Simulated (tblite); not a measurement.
Geometry relaxation of C₄H₇AlO₂ (part 1 of 4)

System: C₄H₇AlO₂.
Method: GFN2-xTB geometry optimisation, gas phase (tblite 0.8.0).

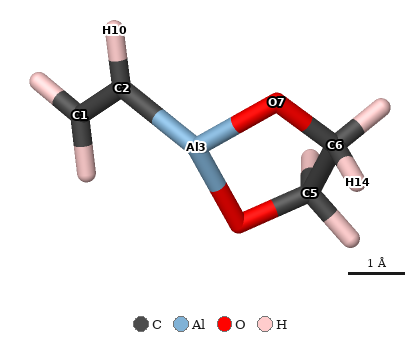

Figure 1. The structure as given in the input (stick view, seen at a tilt; atoms are numbered from 1 in the order of the input). Sticks mark near contacts. Bond lengths as drawn: Al–C 1.96 Å, Al–O 1.80 to 1.81 Å, C–C 1.33 to 1.55 Å, C–H 1.08 to 1.12 Å and C–O 1.41 Å.

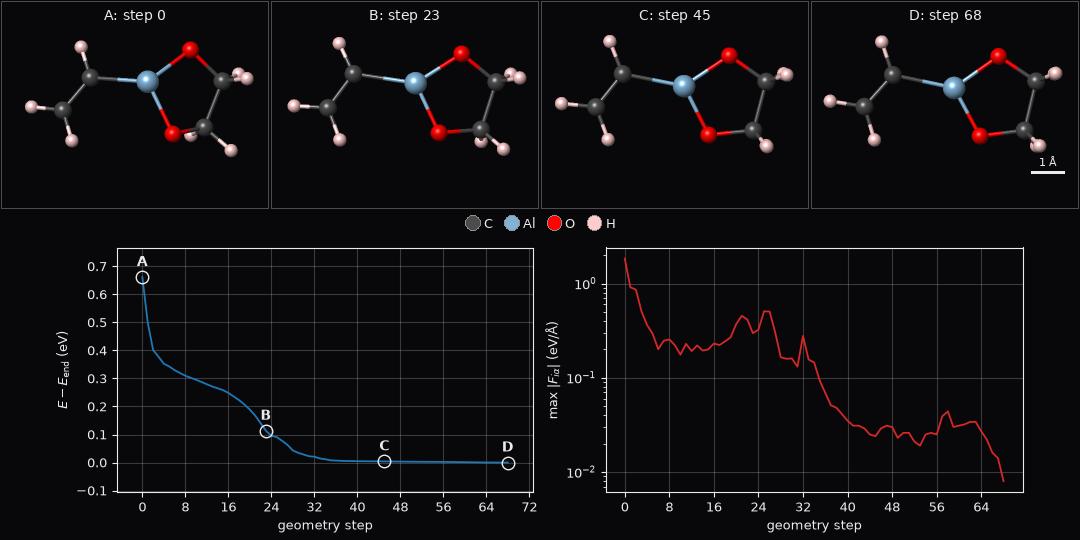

Figure 2. Frames of the relaxation (ball-and-stick view, seen at a tilt) above the curves, on which the letters mark them (steps are counted from 0).

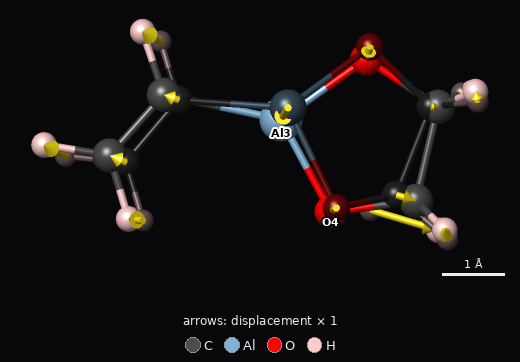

Figure 3. Start (faint) and end (solid) with the displacements as yellow arrows, at true length (ball-and-stick view, seen at a tilt). The two geometries are laid on each other by the best rigid fit. After 68 geometry steps the energy has fallen by 0.661 eV. Largest force component: 1.8 eV/Å at the start, 0.008 eV/Å at the end. The largest move after the best rigid fit is that of H12, 1.17 Å. By element the largest moves are H 1.17 Å, O 0.90 Å, Al 0.85 Å, C 0.33 Å. Among the contacts that change: Al3–O4 1.813 → 1.706 Å, Al3–O7 1.798 → 1.705 Å, C5–H12 1.121 → 1.095 Å, C5–C6 1.548 → 1.574 Å. Among the angles that change: C2–Al3–O7 118.9° → 132.8°, Al3–O4–C5 98.3° → 111.1°, C2–Al3–O4 117.7° → 130.2°. (Atoms are counted from 1 in the order of the input.)

The input and output of the run follow.

**The input**
```
{"job": {"kind": "relax", "xc": "GFN2-xTB", "basis": "xTB"}, "charge": 0, "multiplicity": 1}
C      2.721500    -0.460000    -0.820600
C      1.986200    -0.826700     0.226600
Al     0.553800     0.301500     0.952900
O     -0.294900     1.424800    -0.190200
C     -1.523000     0.738900    -0.275900
C     -1.939600     0.091400     1.066700
O     -0.849700    -0.483800     1.756200
H      3.508100    -1.097000    -1.188900
H      2.530200     0.485100    -1.318200
H      2.187700    -1.782200     0.725600
H     -2.308600     1.463900    -0.590900
H     -1.470700    -0.036200    -1.083900
H     -2.708200    -0.686300     0.891700
H     -2.393300     0.866300     1.717100
```

The first line tells a small driver script what to run in tblite; the rest is the geometry in Å.

Launch command:
```bash
OMP_NUM_THREADS=1 python <driver script> task.json out
```

**What the program printed**
```
step      E/eV     max force
  0    -580.70989    2.023
  1    -580.87165    1.290
  2    -580.96990    1.136
  3    -580.99364    0.773
  4    -581.01884    0.442
  5    -581.02858    0.405
  6    -581.04153    0.300
  7    -581.05190    0.333
  8    -581.06155    0.272
  9    -581.06890    0.230
 10    -581.07606    0.249
 11    -581.08373    0.261
 12    -581.09211    0.254
 13    -581.09986    0.247
 14    -581.10630    0.199
 15    -581.11295    0.262
 16    -581.12274    0.320
 17    -581.13549    0.291
 18    -581.14896    0.289
 19    -581.16436    0.304
 20    -581.18258    0.416
 21    -581.20391    0.505
 22    -581.23084    0.451
 23    -581.25797    0.348
 24    -581.27577    0.331
 25    -581.28019    0.521
 26    -581.29356    0.578
 27    -581.30846    0.319
 28    -581.32819    0.208
 29    -581.33649    0.204
 30    -581.34270    0.191
 31    -581.34871    0.153
 32    -581.35048    0.287
 33    -581.35646    0.162
 34    -581.35933    0.149
 35    -581.36332    0.101
 36    -581.36420    0.076
 37    -581.36521    0.054
 38    -581.36562    0.051
 39    -581.36602    0.046
 40    -581.36633    0.041
 41    -581.36659    0.042
 42    -581.36675    0.043
 43    -581.36688    0.038
 44    -581.36701    0.032
 45    -581.36716    0.029
 46    -581.36737    0.033
 47    -581.36763    0.035
 48    -581.36788    0.038
 49    -581.36809    0.029
 50    -581.36825    0.029
 51    -581.36839    0.028
 52    -581.36850    0.024
 53    -581.36858    0.025
 54    -581.36866    0.029
 55    -581.36875    0.032
 56    -581.36890    0.028
 57    -581.36913    0.043
 58    -581.36941    0.049
 59    -581.36967    0.042
 60    -581.36990    0.037
 61    -581.37015    0.040
 62    -581.37042    0.041
 63    -581.37069    0.037
 64    -581.37091    0.037
 65    -581.37108    0.027
 66    -581.37119    0.019
 67    -581.37125    0.015
 68    -581.37128    0.009
```

**Trajectory as extended XYZ (Å, eV, eV/Å), 57 of the 69 frames kept, from step=0 to step=68**
```
14
Properties=species:S:1:pos:R:3:forces:R:3 step=0 energy=-580.70989
C     2.7215   -0.4600   -0.8206   -0.3710   0.0580   0.3520
C     1.9862   -0.8267    0.2266    0.5620  -0.0690   0.2900
Al    0.5538    0.3015    0.9529   -1.8370  -0.1790  -0.8280
O    -0.2949    1.4248   -0.1902    0.4790  -1.2710   1.4010
C    -1.5230    0.7389   -0.2759   -0.5400   0.2290  -0.7510
C    -1.9396    0.0914    1.0667   -0.5210  -0.0230   0.3630
O    -0.8497   -0.4838    1.7562    1.0810   1.1580  -0.9610
H     3.5081   -1.0970   -1.1889    0.1090   0.0370  -0.2510
H     2.5302    0.4851   -1.3182    0.1850  -0.2310   0.0230
H     2.1877   -1.7822    0.7256    0.0060   0.2390  -0.2000
H    -2.3086    1.4639   -0.5909    0.3290  -0.2690   0.2070
H    -1.4707   -0.0362   -1.0839    0.0690   0.3330   0.6510
H    -2.7082   -0.6863    0.8917    0.3300   0.1920  -0.0320
H    -2.3933    0.8663    1.7171    0.1180  -0.2050  -0.2630
14
Properties=species:S:1:pos:R:3:forces:R:3 step=1 energy=-580.87165
C     2.7162   -0.4592   -0.8156    0.0890  -0.0720  -0.0200
C     1.9942   -0.8277    0.2307    0.0420   0.1680   0.5120
Al    0.5275    0.2989    0.9411   -0.8980  -0.3620  -0.7410
O    -0.2881    1.4067   -0.1702    0.1340  -0.9030   0.9120
C    -1.5307    0.7422   -0.2866   -0.2310   0.0290   0.0320
C    -1.9471    0.0910    1.0718   -0.1320   0.0760  -0.0840
O    -0.8343   -0.4673    1.7425    0.5370   0.8740  -0.7080
H     3.5096   -1.0965   -1.1924   -0.0520   0.1590  -0.1520
H     2.5329    0.4818   -1.3178    0.1290  -0.1420   0.0140
H     2.1877   -1.7787    0.7227    0.0690   0.0490  -0.0830
H    -2.3039    1.4601   -0.5879    0.0910   0.0500   0.0370
H    -1.4697   -0.0315   -1.0746    0.0480   0.1320   0.3710
H    -2.7035   -0.6835    0.8913    0.1730  -0.0110   0.0000
H    -2.3916    0.8634    1.7133    0.0010  -0.0450  -0.0890
14
Properties=species:S:1:pos:R:3:forces:R:3 step=2 energy=-580.96990
C     2.7170   -0.4611   -0.8143   -0.1990  -0.1780   0.4170
C     1.9985   -0.8229    0.2481    0.1200   0.4710  -0.1060
Al    0.4899    0.2867    0.9137    0.8600  -0.6260  -0.3990
O    -0.2813    1.3719   -0.1344   -0.4060   0.0680  -0.1110
C    -1.5407    0.7443   -0.2896   -0.0110  -0.0650   0.5340
C    -1.9540    0.0933    1.0712    0.0720   0.1490  -0.2850
O    -0.8118   -0.4340    1.7154   -0.4460   0.1540  -0.0470
H     3.5086   -1.0914   -1.1985    0.0010   0.0700  -0.1120
H     2.5379    0.4761   -1.3173    0.0740  -0.0280  -0.0130
H     2.1899   -1.7759    0.7191    0.1120  -0.1220   0.0800
H    -2.2994    1.4602   -0.5857   -0.0910   0.3450  -0.1010
H    -1.4679   -0.0256   -1.0596    0.0030  -0.1150   0.0520
H    -2.6964   -0.6828    0.8911    0.0290  -0.2150   0.0310
H    -2.3909    0.8609    1.7092   -0.1170   0.0920   0.0610
14
Properties=species:S:1:pos:R:3:forces:R:3 step=4 energy=-581.01884
C     2.7147   -0.4638   -0.8064    0.1280   0.0120  -0.0620
C     2.0042   -0.8114    0.2574    0.3630  -0.2380   0.0850
Al    0.5131    0.2576    0.8898   -0.1730  -0.1310  -0.1650
O    -0.2944    1.3668   -0.1291    0.0630   0.0330   0.0470
C    -1.5474    0.7441   -0.2746   -0.1840   0.1110  -0.1940
C    -1.9573    0.0998    1.0630   -0.2350   0.0210   0.1380
O    -0.8221   -0.4195    1.7068    0.1000   0.0460  -0.0350
H     3.5075   -1.0870   -1.2043   -0.0450   0.0320  -0.0320
H     2.5428    0.4716   -1.3166    0.0390   0.0060   0.0100
H     2.1947   -1.7764    0.7203    0.0860   0.0430   0.0480
H    -2.3002    1.4735   -0.5883    0.0420   0.1140  -0.0010
H    -1.4680   -0.0282   -1.0515   -0.0860  -0.0130   0.1470
H    -2.6924   -0.6912    0.8922    0.0410  -0.0760   0.0100
H    -2.3960    0.8635    1.7097   -0.1380   0.0410   0.0050
14
Properties=species:S:1:pos:R:3:forces:R:3 step=5 energy=-581.02858
C     2.7157   -0.4649   -0.8042    0.1920   0.0800  -0.1780
C     2.0125   -0.8109    0.2624    0.2930  -0.2600   0.1010
Al    0.5141    0.2455    0.8774   -0.1860  -0.0360  -0.0780
O    -0.2968    1.3627   -0.1237    0.0550   0.1050  -0.0590
C    -1.5532    0.7460   -0.2732   -0.1090   0.1260  -0.1850
C    -1.9626    0.1023    1.0626   -0.1670  -0.0060   0.1560
O    -0.8217   -0.4114    1.7012    0.0380  -0.0510   0.0360
H     3.5064   -1.0847   -1.2071    0.0030  -0.0170  -0.0370
H     2.5454    0.4700   -1.3162    0.0200   0.0150   0.0270
H     2.1978   -1.7758    0.7212    0.1230  -0.0270   0.0880
H    -2.2994    1.4795   -0.5890    0.0180   0.1130  -0.0140
H    -1.4692   -0.0287   -1.0454   -0.1200  -0.0220   0.0970
H    -2.6900   -0.6949    0.8927    0.0040  -0.0650   0.0150
H    -2.3998    0.8648    1.7097   -0.1640   0.0450   0.0290
14
Properties=species:S:1:pos:R:3:forces:R:3 step=6 energy=-581.04153
C     2.7209   -0.4648   -0.8045    0.1240   0.0310  -0.0640
C     2.0294   -0.8144    0.2701    0.1870  -0.0740  -0.0420
Al    0.5146    0.2284    0.8598   -0.1890   0.0680  -0.0100
O    -0.3002    1.3611   -0.1198    0.0290   0.0970  -0.1420
C    -1.5621    0.7510   -0.2736    0.0120   0.1000  -0.0510
C    -1.9721    0.1057    1.0646   -0.0210  -0.0110   0.0940
O    -0.8227   -0.4030    1.6957   -0.0500  -0.1080   0.0750
H     3.5055   -1.0824   -1.2119    0.1190  -0.0900  -0.0870
H     2.5491    0.4684   -1.3151   -0.0090   0.0710   0.0210
H     2.2051   -1.7768    0.7250    0.2010  -0.1720   0.1410
H    -2.2986    1.4908   -0.5907   -0.0230   0.1060  -0.0360
H    -1.4738   -0.0304   -1.0361   -0.1600  -0.0140   0.0210
H    -2.6871   -0.7018    0.8938   -0.0420  -0.0250   0.0240
H    -2.4088    0.8679    1.7107   -0.1780   0.0220   0.0570
14
Properties=species:S:1:pos:R:3:forces:R:3 step=7 energy=-581.05190
C     2.7279   -0.4645   -0.8056    0.0870  -0.0210   0.0090
C     2.0476   -0.8187    0.2755    0.0120   0.0470  -0.0650
Al    0.5122    0.2150    0.8448   -0.1100   0.0960   0.0180
O    -0.3026    1.3623   -0.1200   -0.0020   0.0370  -0.1720
C    -1.5694    0.7571   -0.2744    0.0700   0.0540   0.0770
C    -1.9805    0.1084    1.0680    0.0710   0.0060   0.0130
O    -0.8250   -0.3986    1.6930   -0.1090  -0.1010   0.0710
H     3.5071   -1.0822   -1.2176    0.1910  -0.1110  -0.1210
H     2.5519    0.4687   -1.3139   -0.0180   0.0780   0.0260
H     2.2156   -1.7811    0.7312    0.2470  -0.1860   0.1230
H    -2.2986    1.5027   -0.5929   -0.0400   0.0760  -0.0390
H    -1.4810   -0.0323   -1.0279   -0.1820   0.0170  -0.0300
H    -2.6856   -0.7082    0.8953   -0.0620   0.0380   0.0300
H    -2.4202    0.8710    1.7129   -0.1560  -0.0290   0.0600
14
Properties=species:S:1:pos:R:3:forces:R:3 step=8 energy=-581.06155
C     2.7370   -0.4646   -0.8072    0.0460  -0.0770   0.0770
C     2.0656   -0.8234    0.2798   -0.1260   0.0830  -0.0630
Al    0.5084    0.2040    0.8311   -0.0220   0.0810   0.0360
O    -0.3048    1.3650   -0.1244   -0.0120  -0.0600  -0.1440
C    -1.5757    0.7642   -0.2744    0.0590   0.0050   0.1360
C    -1.9879    0.1113    1.0719    0.0940   0.0290  -0.0480
O    -0.8295   -0.3970    1.6924   -0.1030  -0.0410   0.0290
H     3.5122   -1.0841   -1.2254    0.1980  -0.0730  -0.1180
H     2.5544    0.4707   -1.3121   -0.0060   0.0280   0.0440
H     2.2306   -1.7883    0.7395    0.2550  -0.0810   0.0500
H    -2.2992    1.5158   -0.5958   -0.0290   0.0190  -0.0150
H    -1.4919   -0.0338   -1.0206   -0.1870   0.0680  -0.0540
H    -2.6854   -0.7136    0.8974   -0.0650   0.1110   0.0250
H    -2.4346    0.8733    1.7161   -0.1030  -0.0920   0.0460
14
Properties=species:S:1:pos:R:3:forces:R:3 step=10 energy=-581.07606
C     2.7534   -0.4686   -0.8073    0.0120  -0.0800   0.0530
C     2.0828   -0.8302    0.2822   -0.1250  -0.0330  -0.0270
Al    0.5012    0.1960    0.8182    0.1050  -0.0290   0.0440
O    -0.3063    1.3656   -0.1390    0.0110  -0.1760  -0.0330
C    -1.5825    0.7742   -0.2709   -0.0640  -0.0330   0.0270
C    -1.9948    0.1165    1.0764   -0.0110   0.0400  -0.0420
O    -0.8390   -0.3984    1.6940    0.0170   0.0870  -0.0490
H     3.5289   -1.0894   -1.2406    0.0500   0.0850   0.0130
H     2.5575    0.4731   -1.3063    0.0450  -0.1370   0.0770
H     2.2649   -1.7980    0.7515    0.1580   0.1740  -0.0820
H    -2.3007    1.5322   -0.5992    0.0020  -0.0410   0.0660
H    -1.5180   -0.0306   -1.0144   -0.1490   0.1100  -0.0500
H    -2.6893   -0.7126    0.9010   -0.0580   0.1440  -0.0210
H    -2.4587    0.8700    1.7229    0.0070  -0.1140   0.0250
14
Properties=species:S:1:pos:R:3:forces:R:3 step=11 energy=-581.08373
C     2.7623   -0.4730   -0.8057   -0.0010  -0.0410  -0.0010
C     2.0871   -0.8342    0.2820   -0.0310  -0.1030  -0.0130
Al    0.4993    0.1925    0.8136    0.1240  -0.0790   0.0430
O    -0.3065    1.3605   -0.1482    0.0290  -0.1900   0.0100
C    -1.5871    0.7785   -0.2680   -0.1060  -0.0270  -0.0690
C    -1.9978    0.1201    1.0774   -0.0710   0.0220  -0.0020
O    -0.8436   -0.3972    1.6938    0.0800   0.1180  -0.0600
H     3.5401   -1.0905   -1.2486   -0.0320   0.1440   0.1070
H     2.5601    0.4708   -1.3010    0.0580  -0.1750   0.0580
H     2.2880   -1.7990    0.7558    0.0760   0.2290  -0.1000
H    -2.3016    1.5391   -0.5991   -0.0010  -0.0230   0.1070
H    -1.5364   -0.0255   -1.0132   -0.1200   0.0870  -0.0560
H    -2.6933   -0.7074    0.9023   -0.0590   0.1020  -0.0540
H    -2.4713    0.8647    1.7273    0.0530  -0.0640   0.0300
14
Properties=species:S:1:pos:R:3:forces:R:3 step=12 energy=-581.09211
C     2.7719   -0.4790   -0.8033   -0.0120   0.0110  -0.0570
C     2.0919   -0.8394    0.2815    0.0750  -0.1340  -0.0030
Al    0.4994    0.1860    0.8079    0.1060  -0.1030   0.0390
O    -0.3067    1.3504   -0.1579    0.0390  -0.1760   0.0220
C    -1.5942    0.7829   -0.2653   -0.1040  -0.0120  -0.1410
C    -2.0023    0.1248    1.0783   -0.0960  -0.0070   0.0400
O    -0.8475   -0.3926    1.6917    0.1110   0.1080  -0.0440
H     3.5525   -1.0889   -1.2559   -0.0730   0.1540   0.1890
H     2.5644    0.4649   -1.2939    0.0460  -0.1430   0.0020
H     2.3162   -1.7965    0.7591   -0.0040   0.1920  -0.0710
H    -2.3029    1.5474   -0.5970   -0.0200   0.0260   0.1380
H    -1.5598   -0.0182   -1.0127   -0.0940   0.0390  -0.0760
H    -2.6991   -0.6998    0.9028   -0.0630   0.0310  -0.0830
H    -2.4847    0.8577    1.7330    0.0900   0.0150   0.0440
14
Properties=species:S:1:pos:R:3:forces:R:3 step=13 energy=-581.09986
C     2.7804   -0.4847   -0.8012   -0.0240   0.0540  -0.0800
C     2.0982   -0.8454    0.2812    0.1300  -0.0930   0.0020
Al    0.5020    0.1765    0.8018    0.0560  -0.0930   0.0300
O    -0.3068    1.3366   -0.1663    0.0330  -0.1430  -0.0070
C    -1.6027    0.7868   -0.2640   -0.0600   0.0000  -0.1440
C    -2.0080    0.1293    1.0792   -0.0680  -0.0330   0.0540
O    -0.8498   -0.3852    1.6883    0.0880   0.0570  -0.0060
H     3.5635   -1.0846   -1.2597   -0.0440   0.1040   0.2200
H     2.5695    0.4568   -1.2875    0.0070  -0.0450  -0.0790
H     2.3433   -1.7915    0.7614   -0.0490   0.0660   0.0000
H    -2.3047    1.5567   -0.5926   -0.0390   0.0840   0.1490
H    -1.5839   -0.0107   -1.0133   -0.0810  -0.0090  -0.1020
H    -2.7056   -0.6926    0.9017   -0.0580  -0.0360  -0.0900
H    -2.4961    0.8516    1.7394    0.1100   0.0860   0.0530
14
Properties=species:S:1:pos:R:3:forces:R:3 step=15 energy=-581.11295
C     2.7919   -0.4909   -0.8005   -0.0420   0.0870  -0.0130
C     2.1149   -0.8566    0.2811    0.0640   0.0830   0.0190
Al    0.5096    0.1546    0.7919   -0.0600  -0.0350  -0.0110
O    -0.3063    1.3052   -0.1812   -0.0090  -0.0800  -0.1100
C    -1.6189    0.7927   -0.2672    0.0330  -0.0130   0.0000
C    -2.0193    0.1351    1.0822    0.0510  -0.0360  -0.0080
O    -0.8506   -0.3702    1.6824   -0.0540  -0.0740   0.0610
H     3.5810   -1.0732   -1.2540    0.1260  -0.0500   0.1400
H     2.5770    0.4437   -1.2837   -0.0850   0.1470  -0.2000
H     2.3849   -1.7832    0.7668   -0.0400  -0.1850   0.1190
H    -2.3102    1.5783   -0.5767   -0.0180   0.1280   0.1290
H    -1.6281    0.0006   -1.0207   -0.0900  -0.0170  -0.1100
H    -2.7188   -0.6839    0.8953    0.0010  -0.0700  -0.0260
H    -2.5077    0.8475    1.7527    0.1220   0.1160   0.0090
14
Properties=species:S:1:pos:R:3:forces:R:3 step=16 energy=-581.12274
C     2.7991   -0.4924   -0.8016   -0.0300   0.0820   0.0530
C     2.1292   -0.8641    0.2816   -0.0120   0.1590   0.0530
Al    0.5141    0.1378    0.7859   -0.1290  -0.0130  -0.0510
O    -0.3056    1.2792   -0.1960   -0.0520  -0.0550  -0.1660
C    -1.6304    0.7964   -0.2713    0.0620  -0.0270   0.0980
C    -2.0267    0.1379    1.0847    0.1130  -0.0170  -0.0640
O    -0.8519   -0.3618    1.6805   -0.1390  -0.1480   0.0760
H     3.5971   -1.0654   -1.2433    0.2080  -0.1040   0.0680
H     2.5800    0.4378   -1.2874   -0.1280   0.1870  -0.2260
H     2.4134   -1.7811    0.7737   -0.0320  -0.2310   0.1290
H    -2.3148    1.5977   -0.5598    0.0460   0.0980   0.1090
H    -1.6639    0.0086   -1.0307   -0.1000   0.0360  -0.0670
H    -2.7291   -0.6793    0.8890    0.0650  -0.0480   0.0480
H    -2.5112    0.8482    1.7630    0.1270   0.0820  -0.0610
14
Properties=species:S:1:pos:R:3:forces:R:3 step=17 energy=-581.13549
C     2.8082   -0.4921   -0.8031    0.0180   0.0570   0.1170
C     2.1476   -0.8727    0.2830   -0.0820   0.1950   0.0910
Al    0.5175    0.1162    0.7789   -0.1940  -0.0150  -0.1040
O    -0.3048    1.2429   -0.2197   -0.1060  -0.0360  -0.2010
C    -1.6446    0.8004   -0.2766    0.0630  -0.0310   0.1650
C    -2.0347    0.1407    1.0873    0.1470   0.0070  -0.1120
O    -0.8554   -0.3544    1.6801   -0.1860  -0.2140   0.0640
H     3.6220   -1.0561   -1.2256    0.2220  -0.0930   0.0050
H     2.5811    0.4329   -1.2972   -0.1490   0.1300  -0.1950
H     2.4496   -1.7811    0.7847   -0.0410  -0.1700   0.0800
H    -2.3197    1.6246   -0.5337    0.1500   0.0220   0.0810
H    -1.7139    0.0207   -1.0464   -0.1030   0.1300   0.0220
H    -2.7419   -0.6734    0.8812    0.1410  -0.0090   0.1450
H    -2.5117    0.8509    1.7753    0.1210   0.0260  -0.1580
```

The GFN2-xTB geometry optimisation behind this (14 atoms in its input) needed 0.42 s on one thread of Arm Neoverse V1, with a peak memory of 0.18 GiB. The host was shared, so the time is rough.
